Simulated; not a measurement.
# The 1T-HfTe2 monolayer between two gates

Aim: charge, voltage and capacitance of the 1T-HfTe2 monolayer in a field-effect set-up.

Calculated with an electronic-structure code; plane-wave DFT, PBE-D3(BJ), built-in PAW, in the first sound run; inputs show where later runs differ.

**1. Set-up**

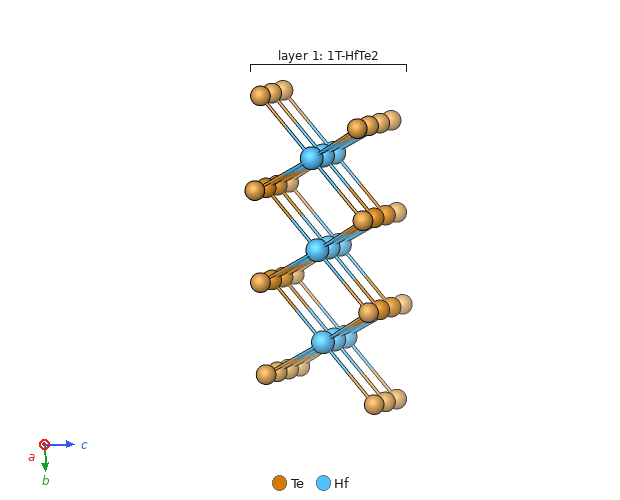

The starting structure, seen from the side, with the c axis across the page (tellurium orange, hafnium blue). 2×2×1 cells are drawn. Some periodic images of atoms are drawn too.

The cell holds 3 atoms: 2 Te and 1 Hf. Its edges and angles: a = 3.970 Å, b = 3.970 Å, c = 38.593 Å, α = 90.0°, β = 90.0°, γ = 120.0°. Vacuum lies along c.

**2. Relaxation**

The starting cell is a guess, so the in-plane lattice and the atoms are relaxed first, with the slab cut off from its images along the normal.

The input, input.yaml:

```yaml
crystal:
  lattice:
    - [3.97, 0.0, 0.0]
    - [-1.985, 3.438120853, 0.0]
    - [0.0, 0.0, 38.5931473298]
  atoms:
    - { symbol: Te, position: [0.6666666667, 0.3333333333, 0.4508572429] }
    - { symbol: Hf, position: [0.0, 0.0, 0.5] }
    - { symbol: Te, position: [0.3333333333, 0.6666666667, 0.5491427571] }
  periodic: [true, true, false]
kpoints:
  mp_grid: { grid: [12, 12, 1] }
hamiltonian:
  xc: pbe
  dispersion: d3bj
scf:
  occupations: { method: fermi_dirac, width: 0.05 }
  convergence: { dr2_threshold: 1.0e-09 }
relax:
  f_tol: 0.004
  max_steps: 90
  cell: {}
output:
  write_potential: true
  write_density: true
  volumetric_format: npy
```

On the command line:

```sh
$ dft run input.yaml --threads 4 --pin off --max-ram 16384MiB --backend cpu --events-out ev --progress --plain --runs-dir out
```

Numbers of over 12 decimals in the logs are rounded to 6 here.

What it wrote:

```text
Warning: relax.cell: scf.convergence.dr2_threshold = 1e-9 eV is looser than the 1.57686496665e-10 eV advised for a relaxation that steers and ends on the stress (1e-10 eV for each atom of the cell: 3, times the square of relax.cell.stress_2d_tol = 0.05 N/m over 13.8 Å (the atoms' height at the walk's start and 5 Å past either face), 3.625e-2 GPa, over a crystal's default 0.05). What an SCF threshold leaves in a stress goes as its square root, and in the free energy as the threshold itself, and one threshold admits the most on a small cell: [figures from the program's tests cut] Set scf.convergence.dr2_threshold to 1.57686496665e-10 eV or tighter. [rest of the remark cut]
Engine: dft, aarch64-unknown-linux-gnu
Pseudopotentials: kind: paw
Pseudopotential: Te, paw, valence charge 16, recommended cutoff 420 eV (normal), Te.paw
Pseudopotential: Hf, paw, valence charge 26, recommended cutoff 420 eV (normal), Hf.paw
Functional definition: PBE
  parameter kappa = 0.804
  parameter beta = 0.066725
  exchange = pbe_x(kappa = kappa, mu = beta*pi^2/3)
  correlation = pbe_c(beta = beta)
Crystal: 3 atoms, lattice volume = 526.771 Å³
Basis set: ecut = 420 eV, 10413 PW (Γ), exchange–correlation on 54×54×540 points (8 copies of the dense FFT grid, shifted against one another)
Bands: 35, of which v1, the nominal top of the filled ones, is band 29 counted from 1 (28 counted from 0)
Symmetry: 12 space group operations
Space group: P-3m1 (ITA 164), of the structure as read, at distance tolerance 8.1e-5 Å
k-points: 19 of 144
Non-local potential: Te, projectors of the file, l = 0: 2, l = 1: 2, l = 2: 2, l = 3: 2
Non-local potential: Hf, projectors of the file, l = 0: 3, l = 1: 2, l = 2: 2, l = 3: 3
PAW form: soft (Blöchl's): semilocal exchange-correlation on the pseudo side does not see the compensation charge
PAW one-centre angular grid: Te, 590 points (default); XC on 64 Gauss nodes
PAW one-centre angular grid: Hf, 590 points (default); XC on 64 Gauss nodes
Initial density: superposition of atomic densities (neutral atoms: chi_scale 0, normalization atom), corrected by the library's trained network
Initial wavefunctions: pseudopotential atomic-orbital guess
Functional: x = pbe(κ = 0.804, μ = 0.219515), c = pbe(β = 0.066725)
SCF iter   1: F=—  HF=-29684.474458 eV  |F-HF|=—  |Δ(HF+E_count)|=         —  Δρ=8.02e-4  dr2=1.40e-2  ethr=1.77e-3  ⟨swp⟩=14.2  Hψ=3948  notcnv=0  defer=4
preconditioner: auto → LDOS  [insulator: Δε(μ)=0.117 eV  Ē_g=11.196 eV  σ=0.050 eV  W_gap=0.50  n_scr=52 (ndim 8)  ℏωp=8.9 eV  f_vac=0.798  D(μ)=0.87/eV (n_scr^D=6)  ε∞_Penn≈1.6  β→1.0]
SCF iter   2: F=—  HF=-29684.480089 eV  |F-HF|=—  |Δ(HF+E_count)|=   5.63e-3  Δρ=1.13e-3  dr2=4.75e-2  ethr=2.42e-5  ⟨swp⟩=3.9  Hψ=1802  notcnv=0  defer=16
SCF iter   3: F=—  HF=-29684.472839 eV  |F-HF|=—  |Δ(HF+E_count)|=   7.25e-3  Δρ=1.58e-4  dr2=4.20e-4  ethr=2.42e-5  ⟨swp⟩=3.0  Hψ=1409  notcnv=0  defer=16
SCF iter   4: F=—  HF=-29684.472787 eV  |F-HF|=—  |Δ(HF+E_count)|=   5.25e-5  Δρ=4.62e-5  dr2=1.97e-5  ethr=7.24e-7  ⟨swp⟩=3.8  Hψ=1388  notcnv=0  defer=16
SCF iter   5: F=—  HF=-29684.472797 eV  |F-HF|=—  |Δ(HF+E_count)|=   1.04e-5  Δρ=1.91e-5  dr2=2.58e-6  ethr=3.39e-8  ⟨swp⟩=3.0  Hψ=1485  notcnv=0  defer=16
SCF iter   6: F=—  HF=-29684.472814 eV  |F-HF|=—  |Δ(HF+E_count)|=   1.71e-5  Δρ=5.15e-6  dr2=2.90e-7  ethr=4.45e-9  ⟨swp⟩=2.5  Hψ=1266  notcnv=0  defer=16
SCF iter   7: F=—  HF=-29684.472815 eV  |F-HF|=—  |Δ(HF+E_count)|=   1.18e-7  Δρ=1.81e-6  dr2=3.08e-8  ethr=5.00e-10  ⟨swp⟩=3.1  Hψ=1649  notcnv=0  defer=16
SCF iter   8: F=-29684.472815 eV  HF=-29684.472815 eV  |F-HF|=1.71e-8  |Δ(HF+E_count)|=   1.17e-7  Δρ=3.36e-7  dr2=3.03e-10  ethr=1.72e-12  ⟨swp⟩=11.9  Hψ=5916  notcnv=0
SCF 1 converged in 8 iterations: F = -29684.472815 eV  dr2 = 3.03e-10
  greatest PAW one-centre occupation: 0.998 electrons in one spin orbital (limit 2), on the Hf atom at site 1 (counted from 0), in its partial waves of l = 3
relax step   1: F+E_penalty+E_count = -29684.47281473 eV  Δ(F+E_penalty+E_count) = +0.000e0 eV  max|allowed force component| = 1.095e0 eV/Å  Δτ_max = 0.0000 Å  P = -2.978 N/m  Ω = 526.771 Å³  fix = [c, alpha, beta]  reactions: c +0.000 N/m  (8 SCF iters, accepted)
Crystal: 3 atoms, lattice volume = 521.403 Å³
Basis set: ecut = 420 eV, 10329 PW (Γ), exchange–correlation on 54×54×540 points (8 copies of the dense FFT grid, shifted against one another)
Initial density: handed on by an earlier stage of this run
Initial wavefunctions: those handed on with the density
iter 1 solved again at ethr=4.34e-4 eV; its pass at ethr=3.10e-3 eV (dr2=2.52e-1 eV) is discarded
SCF iter   1: F=—  HF=-29684.617240 eV  |F-HF|=—  |Δ(HF+E_count)|=         —  Δρ=4.03e-3  dr2=2.55e-1  ethr=4.34e-4  ⟨swp⟩=2.2  Hψ=4471  notcnv=0
preconditioner: auto → LDOS  [metal: Δε(μ)=0.049 eV  Ē_g=11.503 eV  σ=0.050 eV  W_gap=0.23  n_scr=52 (ndim 8)  ℏωp=8.9 eV  f_vac=0.809  D(μ)=1.05/eV (n_scr^D=6)  β→1.0]
SCF iter   2: F=—  HF=-29684.612347 eV  |F-HF|=—  |Δ(HF+E_count)|=   4.89e-3  Δρ=2.78e-3  dr2=2.23e-1  ethr=4.34e-4  ⟨swp⟩=5.2  Hψ=1331  notcnv=0  defer=2
SCF iter   3: F=—  HF=-29684.577338 eV  |F-HF|=—  |Δ(HF+E_count)|=   3.50e-2  Δρ=6.32e-4  dr2=6.97e-3  ethr=3.84e-4  ⟨swp⟩=4.3  Hψ=1288  notcnv=0  defer=4
SCF iter   4: F=—  HF=-29684.575690 eV  |F-HF|=—  |Δ(HF+E_count)|=   1.65e-3  Δρ=1.46e-4  dr2=7.64e-5  ethr=1.20e-5  ⟨swp⟩=3.5  Hψ=1499  notcnv=0  defer=6
SCF iter   5: F=—  HF=-29684.575783 eV  |F-HF|=—  |Δ(HF+E_count)|=   9.24e-5  Δρ=5.90e-5  dr2=1.70e-5  ethr=1.32e-7  ⟨swp⟩=3.2  Hψ=1510  notcnv=0  defer=6
SCF iter   6: F=—  HF=-29684.575778 eV  |F-HF|=—  |Δ(HF+E_count)|=   4.32e-6  Δρ=2.03e-5  dr2=1.08e-6  ethr=2.93e-8  ⟨swp⟩=3.0  Hψ=1470  notcnv=0  defer=6
SCF iter   7: F=—  HF=-29684.575801 eV  |F-HF|=—  |Δ(HF+E_count)|=   2.29e-5  Δρ=5.89e-6  dr2=8.62e-8  ethr=1.87e-9  ⟨swp⟩=3.1  Hψ=1295  notcnv=0  defer=6
SCF iter   8: F=—  HF=-29684.575802 eV  |F-HF|=—  |Δ(HF+E_count)|=   6.76e-7  Δρ=1.08e-6  dr2=4.49e-9  ethr=1.49e-10  ⟨swp⟩=2.9  Hψ=1284  notcnv=0  defer=6
SCF iter   9: F=-29684.575802 eV  HF=-29684.575802 eV  |F-HF|=3.35e-9  |Δ(HF+E_count)|=   3.50e-8  Δρ=1.70e-7  dr2=1.39e-10  ethr=1.72e-12  ⟨swp⟩=12.3  Hψ=5076  notcnv=0
SCF 2 converged in 9 iterations: F = -29684.575802 eV  dr2 = 1.39e-10
  greatest PAW one-centre occupation: 0.998 electrons in one spin orbital (limit 2), on the Hf atom at site 1 (counted from 0), in its partial waves of l = 0
relax step   2: F+E_penalty+E_count = -29684.57580203 eV  Δ(F+E_penalty+E_count) = -1.030e-1 eV  max|allowed force component| = 7.060e-1 eV/Å  Δτ_max = 0.1986 Å  P = +1.133 N/m  Ω = 521.403 Å³  energy of the carried Pulay correction = +1.595e-4 eV  fix = [c, alpha, beta]  reactions: c +0.000 N/m  (9 SCF iters, accepted)
Crystal: 3 atoms, lattice volume = 518.813 Å³
Basis set: ecut = 420 eV, 10257 PW (Γ), exchange–correlation on 54×54×540 points (8 copies of the dense FFT grid, shifted against one another)
iter 1 solved again at ethr=7.74e-5 eV; its pass at ethr=3.10e-3 eV (dr2=4.49e-2 eV) is discarded
SCF iter   1: F=—  HF=-29684.634555 eV  |F-HF|=—  |Δ(HF+E_count)|=         —  Δρ=1.59e-3  dr2=3.28e-2  ethr=7.74e-5  ⟨swp⟩=2.7  Hψ=3805  notcnv=0
preconditioner: auto → LDOS  [metal: Δε(μ)=0.032 eV  Ē_g=11.357 eV  σ=0.050 eV  W_gap=0.16  n_scr=52 (ndim 8)  ℏωp=8.9 eV  f_vac=0.802  D(μ)=1.09/eV (n_scr^D=6)  β→1.0]
SCF iter   2: F=—  HF=-29684.633759 eV  |F-HF|=—  |Δ(HF+E_count)|=   7.95e-4  Δρ=9.76e-4  dr2=2.98e-2  ethr=5.66e-5  ⟨swp⟩=4.0  Hψ=1128  notcnv=0
SCF iter   3: F=—  HF=-29684.629993 eV  |F-HF|=—  |Δ(HF+E_count)|=   3.77e-3  Δρ=2.95e-4  dr2=1.55e-3  ethr=5.13e-5  ⟨swp⟩=3.3  Hψ=1096  notcnv=0
SCF iter   4: F=—  HF=-29684.629709 eV  |F-HF|=—  |Δ(HF+E_count)|=   2.84e-4  Δρ=7.89e-5  dr2=3.54e-5  ethr=2.66e-6  ⟨swp⟩=3.6  Hψ=1472  notcnv=0
SCF iter   5: F=—  HF=-29684.629741 eV  |F-HF|=—  |Δ(HF+E_count)|=   3.24e-5  Δρ=2.55e-5  dr2=3.77e-6  ethr=6.11e-8  ⟨swp⟩=3.1  Hψ=1396  notcnv=0
SCF iter   6: F=—  HF=-29684.629761 eV  |F-HF|=—  |Δ(HF+E_count)|=   2.02e-5  Δρ=1.20e-5  dr2=4.48e-7  ethr=6.50e-9  ⟨swp⟩=3.0  Hψ=1464  notcnv=0
SCF iter   7: F=—  HF=-29684.629763 eV  |F-HF|=—  |Δ(HF+E_count)|=   1.71e-6  Δρ=3.09e-6  dr2=3.33e-8  ethr=7.72e-10  ⟨swp⟩=3.0  Hψ=1454  notcnv=0
SCF iter   8: F=—  HF=-29684.629763 eV  |F-HF|=—  |Δ(HF+E_count)|=   2.03e-7  Δρ=7.19e-7  dr2=2.18e-9  ethr=5.74e-11  ⟨swp⟩=3.5  Hψ=1458  notcnv=0
SCF iter   9: F=-29684.629763 eV  HF=-29684.629763 eV  |F-HF|=1.82e-9  |Δ(HF+E_count)|=   2.26e-8  Δρ=1.14e-7  dr2=4.00e-11  ethr=1.72e-12  ⟨swp⟩=11.5  Hψ=4856  notcnv=0
SCF 3 converged in 9 iterations: F = -29684.629763 eV  dr2 = 4.00e-11
relax step   3: F+E_penalty+E_count = -29684.62976305 eV  Δ(F+E_penalty+E_count) = -5.396e-2 eV  max|allowed force component| = 4.913e-2 eV/Å  Δτ_max = 0.0854 Å  P = -0.519 N/m  Ω = 518.813 Å³  energy of the carried Pulay correction = +2.370e-4 eV  fix = [c, alpha, beta]  reactions: c -0.000 N/m  (9 SCF iters, accepted)
[...]
relax step   4: F+E_penalty+E_count = -29684.63224899 eV  Δ(F+E_penalty+E_count) = -2.486e-3 eV  max|allowed force component| = 9.976e-3 eV/Å  Δτ_max = 0.0031 Å  P = -0.255 N/m  Ω = 514.753 Å³  energy of the carried Pulay correction = +3.593e-4 eV  fix = [c, alpha, beta]  reactions: c -0.000 N/m  (7 SCF iters, accepted)
[...]
relax step   5: F+E_penalty+E_count = -29684.63335183 eV  Δ(F+E_penalty+E_count) = -1.103e-3 eV  max|allowed force component| = 2.012e-3 eV/Å  Δτ_max = 0.0080 Å  P = +0.018 N/m  Ω = 509.593 Å³  energy of the carried Pulay correction = +5.162e-4 eV  fix = [c, alpha, beta]  reactions: c +0.000 N/m  (8 SCF iters, accepted)
Initial wavefunctions: pseudopotential atomic-orbital guess (no wavefunctions were taken with the density)
iter 1 solved again at ethr=1.80e-7 eV; its pass at ethr=3.10e-3 eV (dr2=1.05e-4 eV) is discarded
SCF iter   1: F=—  HF=-29684.632760 eV  |F-HF|=—  |Δ(HF+E_count)|=         —  Δρ=1.39e-5  dr2=1.38e-7  ethr=1.80e-7  ⟨swp⟩=6.8  Hψ=6761  notcnv=0
preconditioner: auto → LDOS  [metal: Δε(μ)=0.101 eV  Ē_g=11.386 eV  σ=0.050 eV  W_gap=0.45  n_scr=52 (ndim 8)  ℏωp=9.0 eV  f_vac=0.802  D(μ)=0.94/eV (n_scr^D=6)  β→1.0]
SCF iter   2: F=—  HF=-29684.632803 eV  |F-HF|=—  |Δ(HF+E_count)|=   4.30e-5  Δρ=1.21e-5  dr2=6.31e-7  ethr=2.38e-10  ⟨swp⟩=5.0  Hψ=2217  notcnv=0
SCF iter   3: F=—  HF=-29684.632801 eV  |F-HF|=—  |Δ(HF+E_count)|=   1.16e-6  Δρ=3.89e-6  dr2=1.37e-7  ethr=2.38e-10  ⟨swp⟩=3.4  Hψ=1537  notcnv=0
SCF iter   4: F=—  HF=-29684.632801 eV  |F-HF|=—  |Δ(HF+E_count)|=   6.06e-9  Δρ=6.83e-7  dr2=8.02e-9  ethr=2.36e-10  ⟨swp⟩=2.9  Hψ=1439  notcnv=0
SCF iter   5: F=-29684.632801 eV  HF=-29684.632801 eV  |F-HF|=1.59e-9  |Δ(HF+E_count)|=   1.11e-9  Δρ=1.69e-7  dr2=1.53e-10  ethr=1.72e-12  ⟨swp⟩=13.9  Hψ=6228  notcnv=0
SCF 6 converged in 5 iterations: F = -29684.632801 eV  dr2 = 1.53e-10
relax step   6: F+E_penalty+E_count = -29684.63280142 eV  Δ(F+E_penalty+E_count) = +5.504e-4 eV  max|allowed force component| = 2.141e-3 eV/Å  Δτ_max = 0.0000 Å  P = +0.019 N/m  Ω = 509.593 Å³  fix = [c, alpha, beta]  reactions: c +0.000 N/m  stress off target by 1.86e-2 N/m on what of the cell is left free  SCF on the basis re-selected at this cell (its energy is not comparable with the rows above)  (5 SCF iters)
basis re-selected at this cell: Δ(F+E_penalty+E_count) = +5.504e-4 eV, ΔP = +0.001 N/m vs the last step (what re-selecting the basis moved, of the pressure what is left beyond the Pulay correction that the steps carried, after the strain that the cell walked since its last selection, with what the two solves' SCF thresholds leave and, on support functions, any second-order correction that the steps lacked; it is no m [...]
SCF converged after 5 iterations
Free energy (F): -29684.632801 eV
Harris-Foulkes:  -29684.632801 eV  (|F-HF|=1.59e-9)
Internal energy: -29684.625467 eV  (E = F + TS)
E sigma→0 (E₀):  -29684.629134 eV
Entropy (-TS):   -0.007335 eV (-2.445 meV/atom)
Fermi energy:    -4.687090 eV
--- Per-component energies (eV) ---
  E_band       = -1567.534846
  E_kinetic    = 782.040298
  E_local      = -193201.594764  (includes V_loc(G=0)·N_el)
  E_nonlocal   = -1864.450184
  E_hartree    = 96262.500809
  E_xc         = -547.815655
  E_vxc        = -473.424170  (∫ρ·V_xc dr)
  E_paw        = -16251.669467  (= ΣΔE_a)
  E_vpaw       = 664.895269  (= ΣTr[D̂ρ^β])
  E_aug_tail   = -0.000393  (compensation charges beyond the density's cutoff)
  E_ewald      = 85137.276103
  E_disp       = -0.912215  (pairwise vdW)
  E_smearing   = -0.007335  (= −TS)
  E_closure    = -0.000000  (closes the sum)
  Σ components = -29684.632801   (vs F -29684.632801, Δ=0.00e0)
--- Forces (eV/Å), atoms counted from 1 ---
  atom   1  Te     0.00000000    -0.00000000    -0.00214106
  atom   2  Hf    -0.00000000    -0.00000000     0.00000000
  atom   3  Te     0.00000000     0.00000000     0.00214106
  max |Σ_I F_I| component: 4.34e-19 eV/Å
--- 2D stress c σ (N/m, compression-positive) ---
        0.018630      -0.000000      -0.000000
       -0.000000       0.018630      -0.000000
       -0.000000      -0.000000       0.000000
  P = ½ c Tr σ = 0.0186 N/m
--- Band table (eV; the first three rows and the last of 19) ---
  k-point 0: bands = [... 25 lower, -6.6263, -6.2433, -4.2094, -4.2094, -3.7560, -3.6969, -3.6969, -0.8720, ... 2 higher]
  k-point 1: bands = [... 25 lower, -6.6051, -5.9675, -5.0449, -4.6145, -3.7921, -3.2958, -3.2925, -1.0000, ... 2 higher]
  k-point 2: bands = [... 25 lower, -6.5669, -6.2696, -5.7713, -5.1108, -3.9964, -2.9388, -2.8269, -1.4445, ... 2 higher]
  k-point 18: bands = [... 25 lower, -8.3862, -7.2860, -6.9306, -6.9306, -3.0008, -2.6067, -2.6067, -0.7840, ... 2 higher]
  the weakly bound empty levels are not read free of the cell's end (no_gap_told)
--- Relaxed structure (5 steps of the walk, 5 accepted, 1 SCFs on fresh bases) ---
  F+E_penalty+E_count = -29684.63280142 eV   max|allowed force component| = 2.141e-3 eV/Å   (the final SCF, on the basis selected at the relaxed cell)
  cell:  # Å, volume = 509.5926 Å³
    - [3.904731, 0.0, 0]
    - [-1.952366, 3.381596, 0]
    - [0, 0, 38.5931473298]
  atoms:
    - { symbol: Te, position: [0.666667, 0.333333, 0.453503] }
    - { symbol: Hf, position: [0, 0, 0.5] }
    - { symbol: Te, position: [0.333333, 0.666667, 0.546497] }
```

It took 34 s on 4 threads of Arm Neoverse V2, shared host; peak memory 1 GiB; 2 min of CPU time.

Step by step:

| step | energy less that of the first step (eV) | largest force component (eV/Å) | volume (Å³) |
| --- | --- | --- | --- |
| 1 | 0.0000 | 1.0946 | 526.77 |
| 2 | -0.1030 | 0.7060 | 521.40 |
| 3 | -0.1569 | 0.0491 | 518.81 |
| 4 | -0.1594 | 0.0100 | 514.75 |
| 5 | -0.1605 | 0.0020 | 509.59 |
| 6* | -0.1600 | 0.0021 | 509.59 |

Relaxation steps marked * repeat the geometry before them on a plane-wave basis chosen anew for their cell, so energy and pressure can jump there.

The run keeps the 12 symmetry operations that it works with, so distortions that break them were not tested.

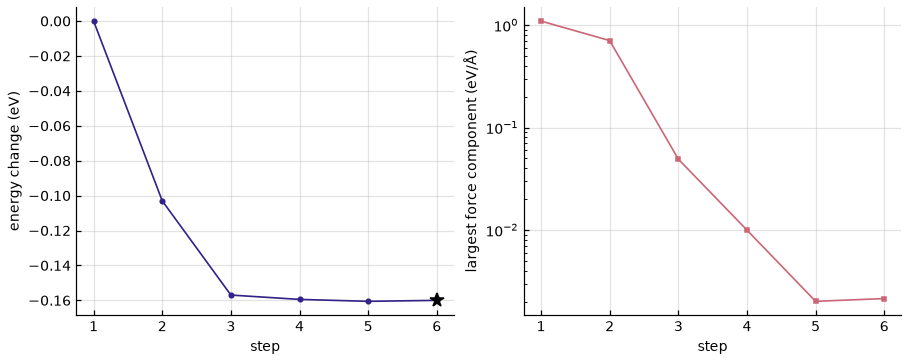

Energy and largest force along the relaxation. Stars mark steps on a basis chosen anew.

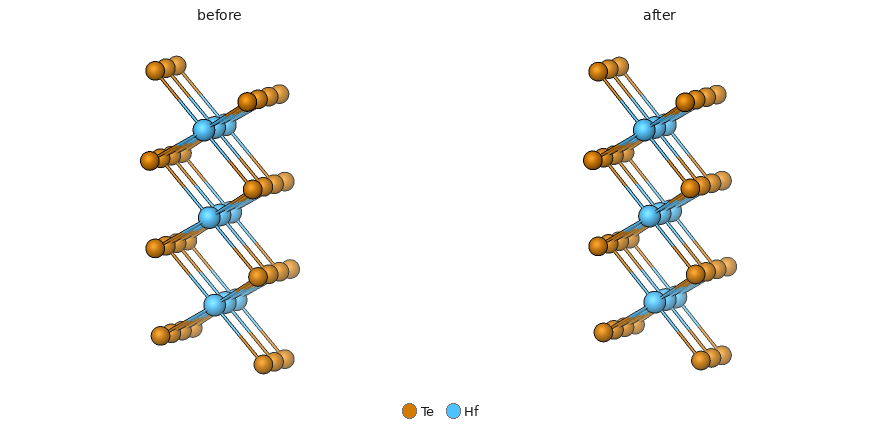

The structure before and after the relaxation, drawn at the same scale.

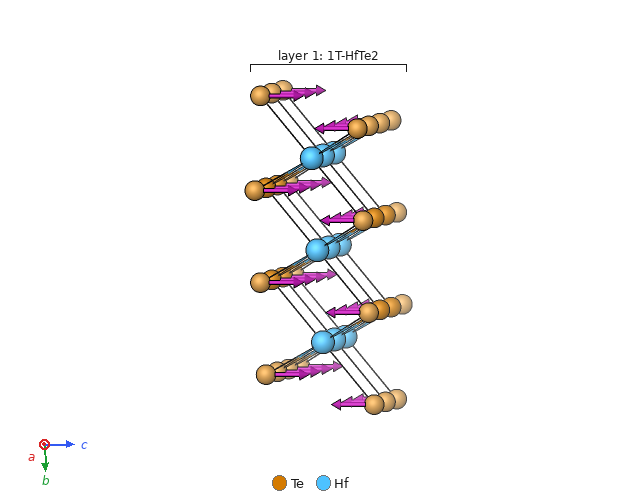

Displacements in the relaxation, exaggerated, measured against the changing cell; the longest in the cell stands for 0.10 Å. 2×2×1 cells are drawn. Some periodic images of atoms are drawn too.

| cell as run | before | after | change |
| --- | --- | --- | --- |
| a (Å) | 3.970 | 3.905 | -1.6 % |
| b (Å) | 3.970 | 3.905 | -1.6 % |

The atoms that moved most (Å, along periodic axes as changes of fractional coordinates times the final cell, across vacuum about the mean position):

| atom | dx | dy | dz | length |
| --- | --- | --- | --- | --- |
| Te3 | 0.000 | 0.000 | -0.102 | 0.102 |
| Te1 | 0.000 | 0.000 | 0.102 | 0.102 |

The relaxed structure:

```xyz
3
Lattice="3.9047 0.0000 0.0000 -1.9524 3.3816 0.0000 0.0000 0.0000 38.5931" Properties=species:S:1:pos:R:3
Te    1.9524    1.1272   17.5021
Hf    0.0000    0.0000   19.2966
Te    0.0000    2.2544   21.0910
```

This step gave:

| Item | Value |
| --- | --- |
| energy at zero smearing | -29684.6291 eV |

The lattice constant a goes from 3.970 to 3.905 Å.

[end of part 1 of 4]

[Logs are printed without paths, hosts, clocks, repeated set-up lines and the standing remarks that a program may print on its own settings, such as how far it seeks lower states.]

[Hosts, paths, dates, database ids (printed as entryN), source tags and the programs' standing remarks are cut or masked in the printed files.]

[Maps of the electrostatic potential energy from the program leave out the sawtooth potential of an applied field or a dipole correction, so their vacuum need not be flat; planar profiles and work functions include it.]
